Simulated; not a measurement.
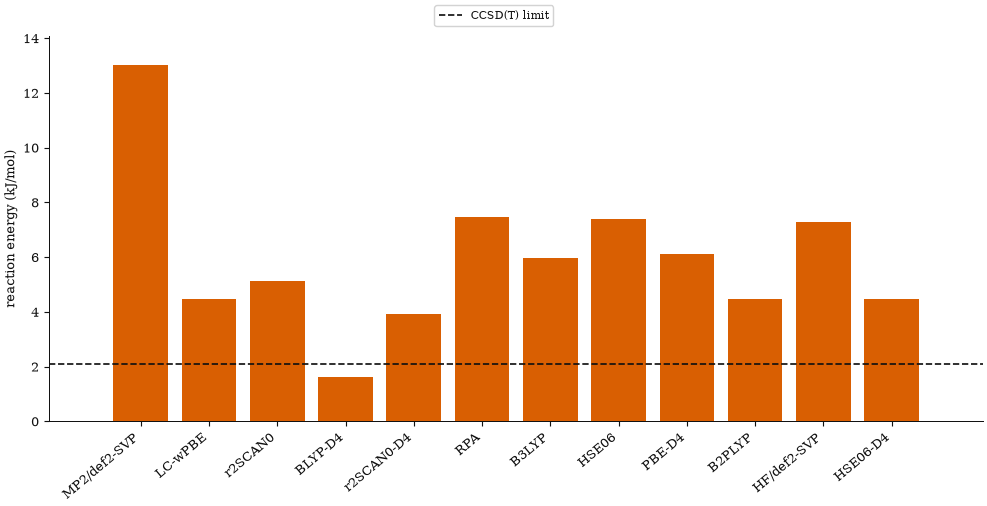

Electronic reaction energy of CH₇BOSi (B[SiH2]OC) + CH₅BOS (CSBO) → C₂H₈OSSi (CO[SiH2]SC) + B₂H₄O (BBO) (SMILES in brackets) at several levels (functionals in def2-TZVPP unless a basis is named), isolated molecules at PBE0-D4 triple-zeta geometries, minima by their frequencies, no zero-point or thermal terms. The line is frozen-core CCSD(T) at the basis limit (MP2 extrapolated from triple and quadruple zeta, plus CCSD(T) less MP2 in a smaller set). RPA and B2PLYP hold a correlation term that converges slowly with the basis, so part of the distance to the limit is basis error. No dispersion term is added to LC-wPBE, r2SCAN0, B3LYP, HSE06 and B2PLYP. The distance of MP2/def2-SVP and HF/def2-SVP to the limit includes basis error.

**Which level comes closest to the line (CCSD(T) limit), and which misses most?**

Closest BLYP-D4 (1.6 kJ/mol), against 2.1 kJ/mol; farthest MP2/def2-SVP (13.0 kJ/mol).

**What do zero-point energy and temperature add?**

Zero-point change 1.2 kJ/mol; at 298.15 K and 1 bar the CCSD(T) limit plus thermal terms gives an enthalpy of reaction of 3.2 and a free energy of 5.2 kJ/mol (harmonic PBE0-D4 modes, ideal gas).

Note: one conformer of each flexible molecule.
